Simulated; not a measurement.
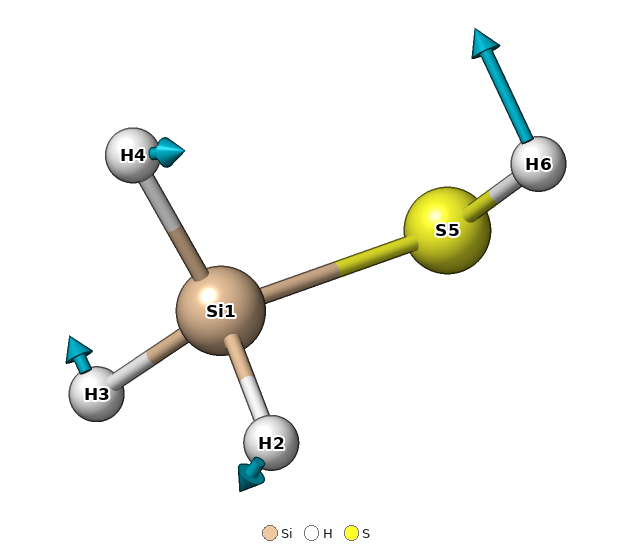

The arrows show one normal mode. Harmonic vibrations computed with RKS PBE0-D4/def2-TZVP at a stationary point of the same level.

Describe the motion.

Answer. A torsion or out-of-plane motion in which bond lengths and bond angles hardly change.

At what wavenumber does it lie?

Answer. 190 cm⁻¹; it is mode 1 of 12 counted from the lowest.

The PBE0-D4/def2-TZVP vibrational analysis behind this (6 atoms in its input) needed 23 s on 8 threads of Intel Xeon at 2.5 GHz. The host was shared, and the program was a development build.
